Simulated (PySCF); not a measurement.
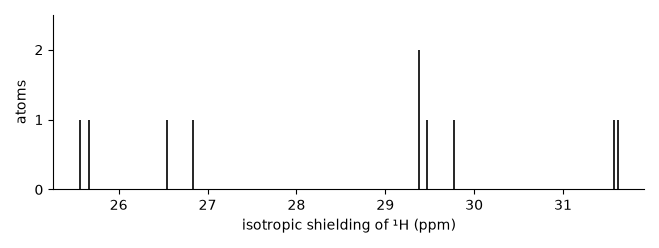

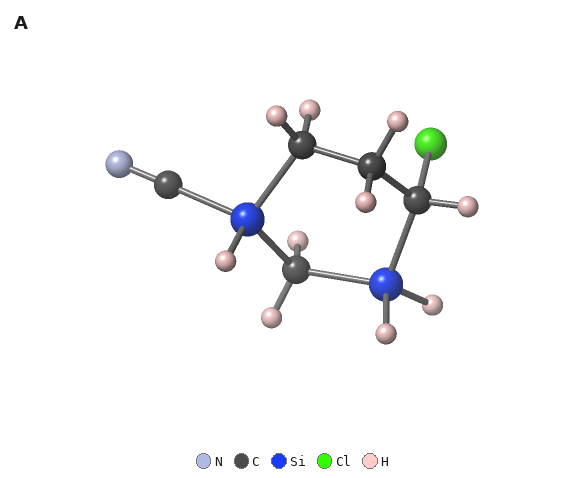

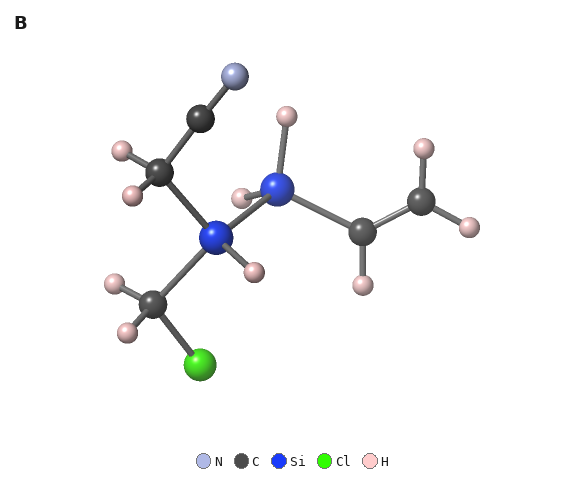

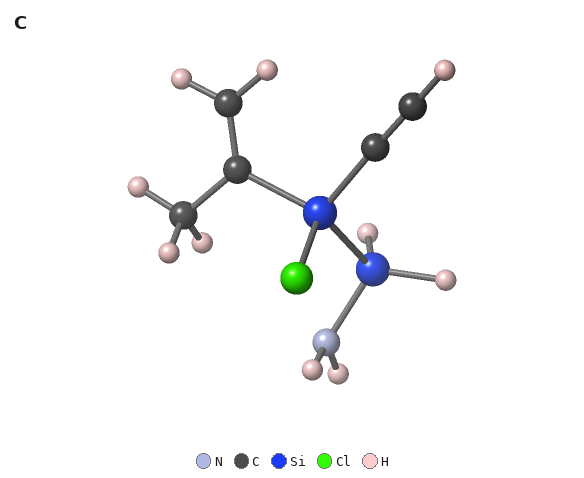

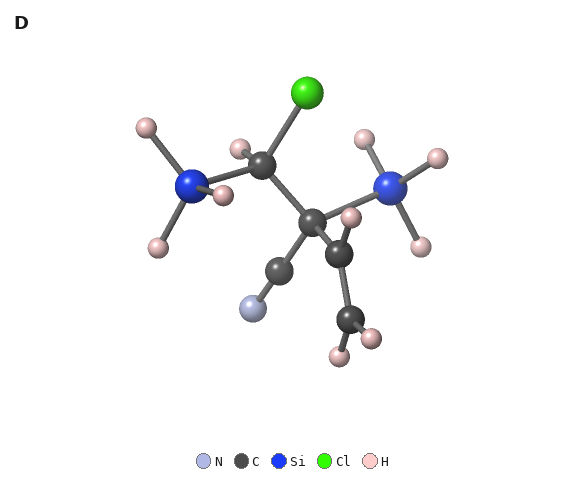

The sticks are computed shieldings of one of the molecules, for one fixed geometry (GFN2-xTB) with near-equal lines merged to their mean. Low shielding means a high chemical shift. Method: GIAO PBE0/pcSseg-1 NMR shielding, non-relativistic, gas phase (PySCF 2.14.0).

Which molecule gives this pattern?

C, `C#C[Si@](Cl)([SiH2]N)C(=C)C`. Its 10 H atoms give lines at 25.57, 25.66, 26.55, 26.84, 29.38 (2 atoms), 29.47, 29.77, 31.57, 31.61 ppm.

The geometry is semi-empirical. Around Si such bond lengths and angles can be off by a tenth of an ångström or more and by several degrees, and values that hang on the shape move with them.

Run times: 4 timed runs behind this (PBE0/pcSseg-1 NMR shielding; inputs of 19 atoms) took 90 s to 1.9 min of wall time each, on one thread of Arm Neoverse N1. The hosts were shared with other jobs.
